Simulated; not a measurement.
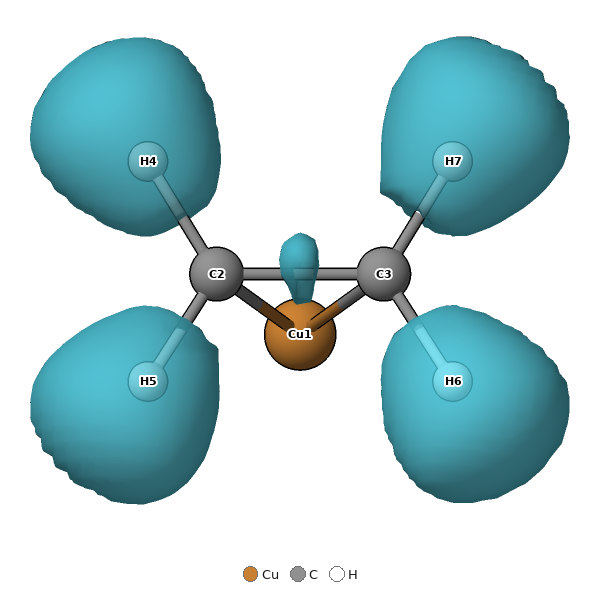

Figure 1: C₂H₄Cu (charge +1). Isosurface of the electron localisation function at 0.9 (cyan), seen from one side. Core shells and regions of very low density are left out.

Geometry: PBE0-D4/def2-TZVP.

Level of theory: RKS PBE0-D4/def2-TZVPPD.

Input

```
crystal:
  periodic: [false, false, false]
  atoms:
    - {symbol: Cu, position_ang: [0.060185, 0.139920, -1.747576]}
    - {symbol: C, position_ang: [0.669685, 0.051561, 0.262641]}
    - {symbol: C, position_ang: [-0.685749, -0.089015, 0.204716]}
    - {symbol: H, position_ang: [1.323351, -0.816730, 0.302628]}
    - {symbol: H, position_ang: [1.126670, 1.021826, 0.443075]}
    - {symbol: H, position_ang: [-1.345362, 0.765447, 0.337433]}
    - {symbol: H, position_ang: [-1.148680, -1.073109, 0.196983]}
basis:
  gaussian: {orbitals: "def2-TZVPPD.json"}
total_charge: 1
hamiltonian: {xc: pbe0, dispersion: d4}
output: {orbitals: {seedname: orbitals}}
```

Run with:

```sh
dft run in.yaml --threads 4 --pin off --events-out ev --progress --plain --max-ram 9574MiB
```

> Identify the bonds, lone pairs and shells in this picture.

The surface consists of one region between bonded C–C atoms (shared pairs) and four regions around hydrogen nuclei.

Values along some short contacts:
C–C (1.36 Å): the ELF peaks at about 0.95 between the atoms; a covalent bond. C–Cu (2.10 Å): the ELF peaks at about 0.70 in the valence shell of C, 0.7 Å from its nucleus, and is about 0.25 at the midpoint.

Run time: the PBE0-D4/def2-TZVPPD run behind this (7 atoms in its input) took 2.1 s on 4 threads of Arm Neoverse V1. The host was shared, so the time is rough. The program was a development build.
